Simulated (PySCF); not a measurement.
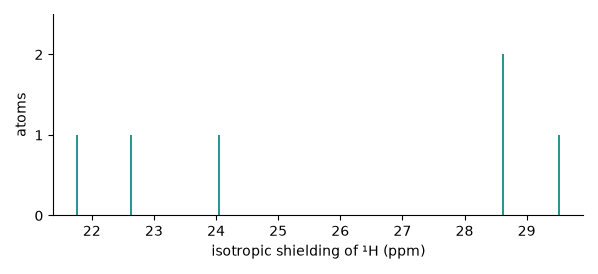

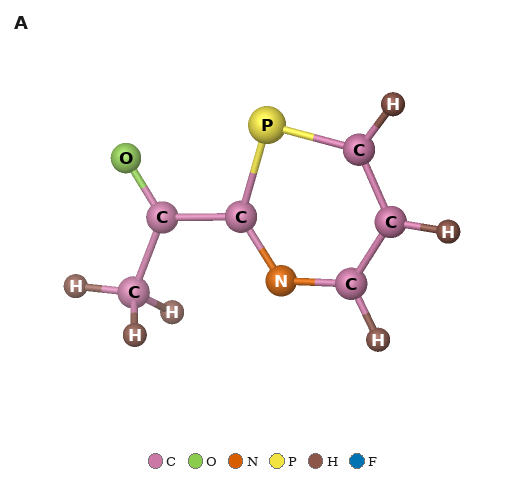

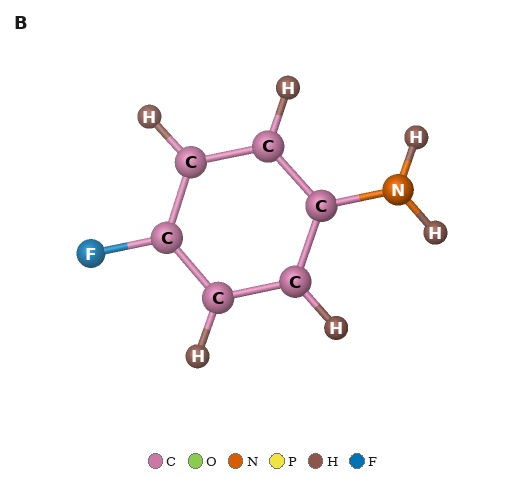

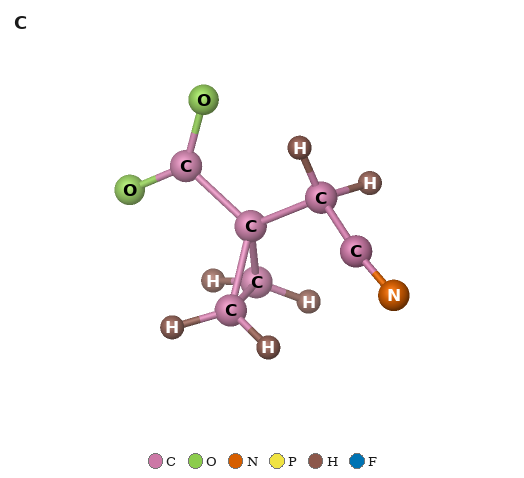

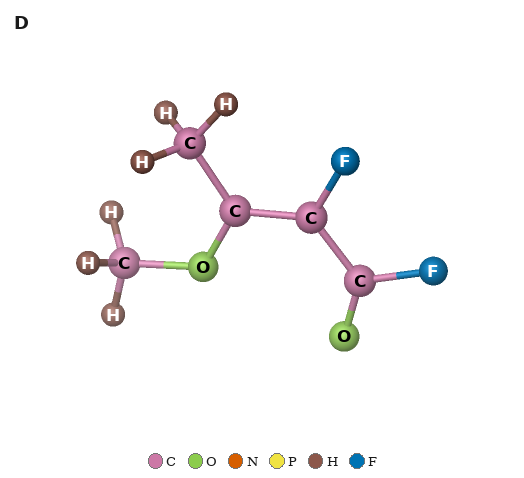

The sticks are computed shieldings of one of the molecules, for one fixed geometry (GFN2-xTB) with near-equal lines merged to their mean. Low shielding means a high chemical shift. Method: GIAO PBE0/pcSseg-1 NMR shielding, non-relativistic, gas phase (PySCF 2.14.0).

**Which molecule gives this pattern?**

A, `CC(=O)c1ncccp1`. Its 6 H atoms give lines at 21.77, 22.63, 24.05, 28.62 (2 atoms), 29.53 ppm.

The geometry is semi-empirical. Around P such bond lengths and angles can be off by a tenth of an ångström or more and by several degrees, and values that hang on the shape move with them.

Timing: 4 timed runs behind this (PBE0/pcSseg-1 NMR shielding; inputs of 14 to 15 atoms) took 15 to 76 s of wall time each, on one thread (processor not recorded).
